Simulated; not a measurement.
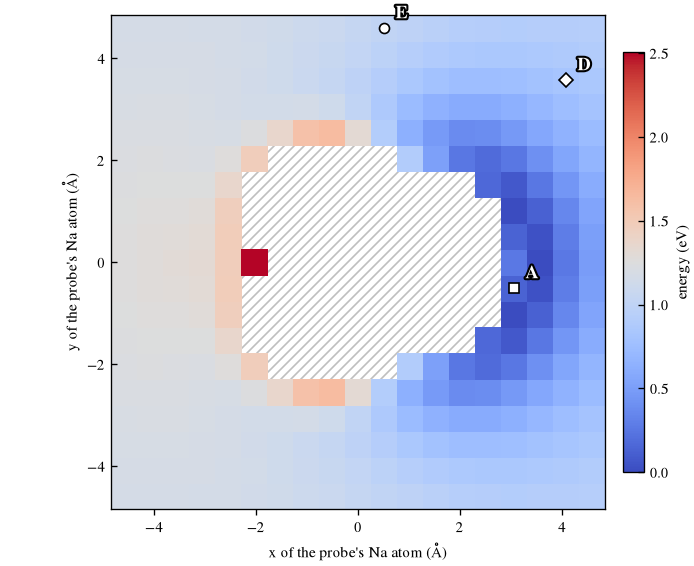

CH₂O (SMILES C=O) with the probe Na+. The probe is moved over the molecule's main plane. The first coordinate is: x of the probe's Na atom; the second: y of the probe's Na atom. Nothing is relaxed (molecule and probe rigid). The grid has 19 × 19 points; 147 points were computed and 137 follow by symmetry. At 77 points there is no value (left out of the scan, as a rule where atoms come close). Energies are in eV, from the lowest grid point. All numbers below come from RKS PBE0-D4/def2-TZVP.

Drawn: one coloured cell a grid point, hatched blanks where no value was computed, lettered points.

### Is E the lowest point of the computed grid?

No. E lies 1.01 eV above the lowest grid point, which is at x of the probe's Na atom = 3.06 Å, y of the probe's Na atom = −1.02 Å [nearest 1 O at 2.13 Å].

### Rank the lettered points by energy, lowest first.

A (0.13 eV), D (0.82 eV), E (1.01 eV).

The run behind this (5 atoms in its input) took 9.3 min on one thread of Arm Neoverse N1. The command was `dft run input.yaml --threads 1 --pin off --max-ram 2560MiB --backend cpu --events-out ev --progress --plain --runs-dir out`. The host was shared with other jobs. The program was a development build.
